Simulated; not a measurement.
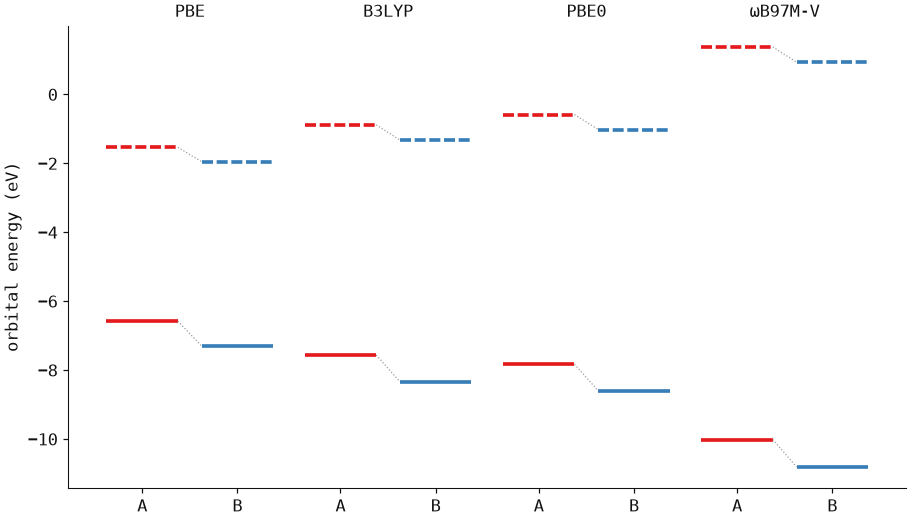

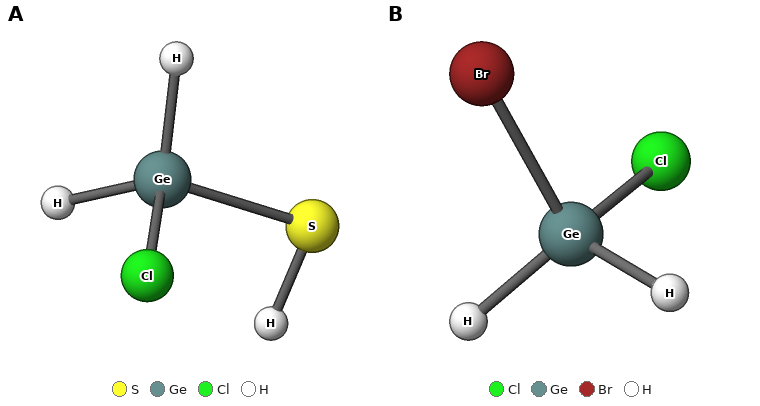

One change: A, GeH₃SCl (SMILES [SH][GeH2][Cl]), becomes B, GeH₂BrCl (SMILES [Cl][GeH2][Br]). SH on Ge is replaced by Br. HOMO (solid) and LUMO (dashed) computed in def2-TZVPP at PBE0-D4/def2-TZVP geometries, both minima by their frequencies, gas phase. Empty levels above zero depend strongly on the basis.

What does the change do to HOMO and LUMO?

Answer. PBE: the HOMO falls by 0.73 eV, the LUMO falls by 0.42 eV, and the separation goes from 5.04 to 5.35 eV. B3LYP: the HOMO falls by 0.78 eV, the LUMO falls by 0.44 eV, and the separation goes from 6.68 to 7.01 eV. PBE0: the HOMO falls by 0.78 eV, the LUMO falls by 0.43 eV, and the separation goes from 7.24 to 7.58 eV. ωB97M-V: the HOMO falls by 0.79 eV, the LUMO falls by 0.44 eV, and the separation goes from 11.39 to 11.74 eV.

Do the functionals agree on the effect?

Answer. They agree on the direction for both levels; the HOMO shift lies between −0.79 and −0.73 eV and the LUMO shift between −0.44 and −0.42 eV, while the separations themselves differ by up to 6.4 eV between functionals.
